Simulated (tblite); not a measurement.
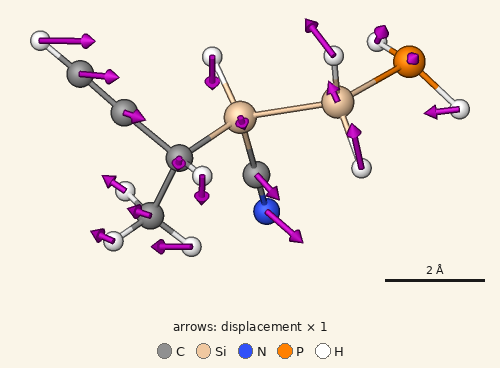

This is a relaxation of C5H10NPSi2. The starting structure is drawn; purple arrows show the displacements, at their true length. The two geometries are superimposed by the best rigid fit.

A ball-and-stick model, seen at a tilt.

The calculation used GFN2-xTB geometry optimisation, gas phase in tblite. 

Q: What happened in the run?

A: The atom that moves furthest after the best rigid fit is an H atom (1.47 Å). Largest moves by element: H 1.47 Å, N 1.09 Å, C 1.01 Å, Si 0.49 Å, P 0.37 Å. Among the contacts that change: Si–Si 2.236 → 2.333 Å, H–P 1.455 → 1.384 Å, C–Si 1.861 → 1.928 Å, C–H 1.120 → 1.088 Å. Among the angles between lasting bonds that change: Si–P–H 111.6° → 95.5°, H–P–H 108.4° → 92.3°, Si–P–H 111.4° → 95.7°. Groups turn about C–Si by about 50°. After 202 geometry steps the energy has fallen by 105.5 kJ/mol.

The GFN2-xTB geometry optimisation behind this (19 atoms in its input) took 2.4 s of wall time on one thread of Arm Neoverse V1, with a peak memory of 0.17 GiB. The host was shared with other jobs, which can slow a run.
